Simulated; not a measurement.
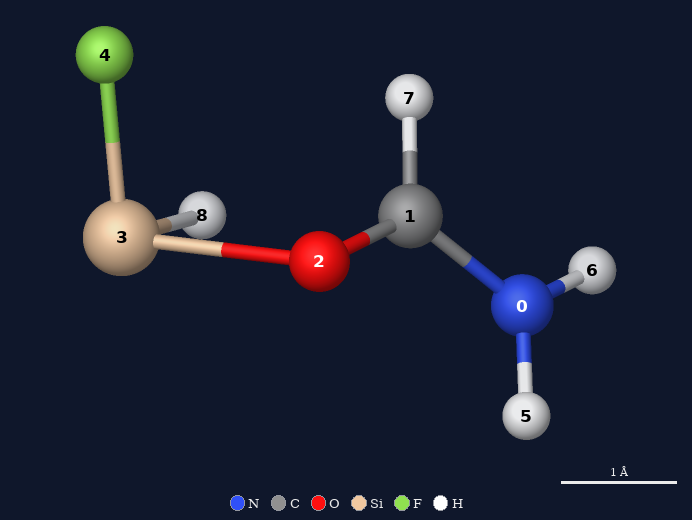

The structure as it stands in the input. Atoms are numbered from 0, in the order of the input.

Input file:

```yaml
crystal:
  periodic: [false, false, false]
  atoms:
    - {symbol: N, position_ang: [0.261072, 0.594996, 1.465008]}
    - {symbol: C, position_ang: [-0.182192, -0.155210, 0.465318]}
    - {symbol: O, position_ang: [0.540905, -1.057853, -0.045436]}
    - {symbol: Si, position_ang: [0.597909, -0.640236, -1.890413]}
    - {symbol: F, position_ang: [-0.823273, -1.365454, -2.267465]}
    - {symbol: H, position_ang: [1.226571, 0.523349, 1.742566]}
    - {symbol: H, position_ang: [-0.305211, 1.330566, 1.848159]}
    - {symbol: H, position_ang: [-1.229267, -0.035998, 0.186992]}
    - {symbol: H, position_ang: [0.001886, 0.759438, -1.521727]}
basis:
  gaussian: {orbitals: "6-31G*"}
hamiltonian: {xc: {name: PBE}}
md: {timestep: 1 fs, n_steps: 20, ensemble: nvt_nose_hoover, temperature: 500, initial_velocities: maxwell_boltzmann, seed: 1}
```

It was started with:

```sh
dft run in.yaml --threads 2 --pin off --events-out ev --progress --plain --max-ram 4352MiB
```

Output (its end):

```
mean field -15221.51528222 eV, -559.3803691080 hartree, gradient 2.7e-5 eV, S^2 0.000000; 1 other end points of the search recorded, 0 dependent functions left out
the calculation of the forces begins
reference -15221.51531337 eV, -559.3803702526 hartree; 24, 24 occupied and 63, 63 virtual orbitals, 988 factors
md step    20: t =    20.00 fs  T =   347.7 K  F+E_penalty+E_count = -15221.51528222 eV  E_kin = 0.314564 eV  conserved = -15221.20366938 eV  (30 SCF iters)
Total energy: -15221.51531337 eV, -559.3803702526 hartree
Atom 0 at     0.340623     0.647438     1.467935 Å, force    -0.152891    -0.288124    -0.243595 eV/Å
Atom 1 at    -0.242480    -0.176590     0.532719 Å, force     1.009759     0.639189     0.674019 eV/Å
Atom 2 at     0.454374    -1.102273    -0.015148 Å, force     0.024767     0.182817    -0.096977 eV/Å
Atom 3 at     0.619429    -0.596239    -1.910396 Å, force    -0.943020    -1.340542     0.006627 eV/Å
Atom 4 at    -0.814588    -1.425705    -2.323239 Å, force     0.960778     0.732292     0.067775 eV/Å
Atom 5 at     1.360454     0.726594     1.586795 Å, force    -0.408510    -0.521299    -0.274486 eV/Å
Atom 6 at    -0.188624     1.272958     2.068918 Å, force    -0.348056     0.089099    -0.239767 eV/Å
Atom 7 at    -1.336396    -0.057738     0.383634 Å, force     0.292150    -0.052921     0.042450 eV/Å
Atom 8 at     0.081618     0.776370    -1.499902 Å, force    -0.434976     0.559490     0.063954 eV/Å
Dipole moment:    -0.065850     0.736648     1.109632 e Å
```

The calculation finished and met its thresholds.

Cost: the calculation behind this (9 atoms in its input) took 31 s (wall time) on 2 threads of Arm Neoverse V1. The host was shared, and the program was a development build.
